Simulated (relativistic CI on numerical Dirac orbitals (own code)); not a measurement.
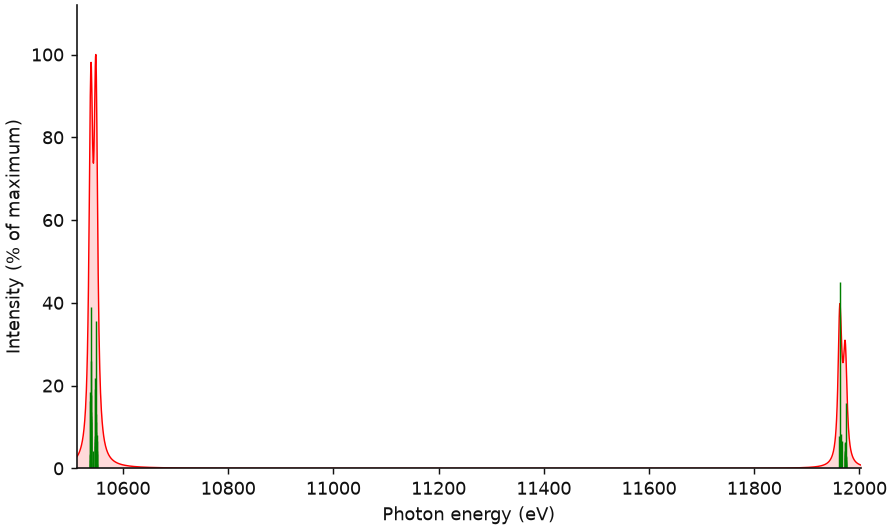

Computed core-level spectrum (absorption) of an ion of charge +6 in a field of Oh symmetry with 10Dq = 78,300 cm⁻¹. Sticks are the strongest transitions, on a scale of their own. Multiplet model: relativistic Dirac–Coulomb–Breit theory, one configuration a step, Slater integrals scaled by 1, 80 K, Voigt broadening (Lorentzian 7.5 eV, Gaussian 1 eV full widths), computed with a radial Dirac CI code.

Q: Which element and which edge or line is it?

A: L₂,₃ X-ray absorption of Re⁶⁺, initial configuration [Xe] 4f¹⁴ 5d. The main maxima lie at 10539.5 eV (98), 10548.4 eV (100), 11962.9 eV (40) and 11972.5 eV (31), heights in % of the largest; the centroid is at 10924.4 eV. The lower edge holds 0.73 of the intensity (branching ratio, edges parted at 11262 eV), and the core spin-orbit splitting of the orbitals is 1450 eV. The ground state has S = 0.50.

Caveat: free-ion energies, so absolute edge positions are off by a few eV from solids.
